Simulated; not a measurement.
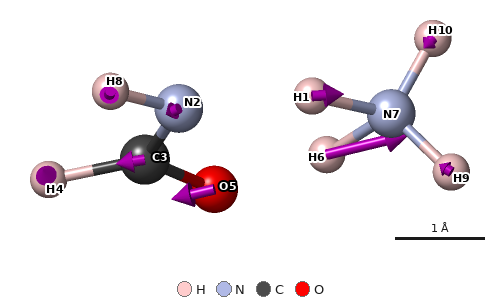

This is a saddle-point search of CH₆N₂O. The starting structure is drawn; purple arrows show the displacements, magnified 30 times. The two geometries are superimposed by the best rigid fit.

A ball-and-stick model, seen from a free direction.

The reaction that was planned forms O5–H6, H1–N7 and breaks H1–N2, H6–N7 (atoms numbered from 1 in input order).

Method: RKS PBE0-D4/def2-TZVP.

Which element moves most?

Answer. Hydrogen: up to 0.032 Å, against 0.017 Å for oxygen.

What happened in the run?

Answer. The search converged after 11 steps with a largest force component of 0.0022 eV/Å and a curvature of −2.87 eV/Å² along the mode that it followed. The atom that moves furthest after the best rigid fit is H6 (0.032 Å). By element the largest moves are H 0.032 Å, O 0.017 Å, C 0.011 Å, N 0.007 Å. Among the contacts that change: O5–H6 1.398 → 1.447 Å, H6–N7 1.153 → 1.128 Å, C3–H4 1.115 → 1.104 Å, H1–N7 1.136 → 1.126 Å.

Time and hardware: the run behind this (10 atoms in its input) needed 38 s (wall time) on 4 threads (processor not recorded). The program was a development build.
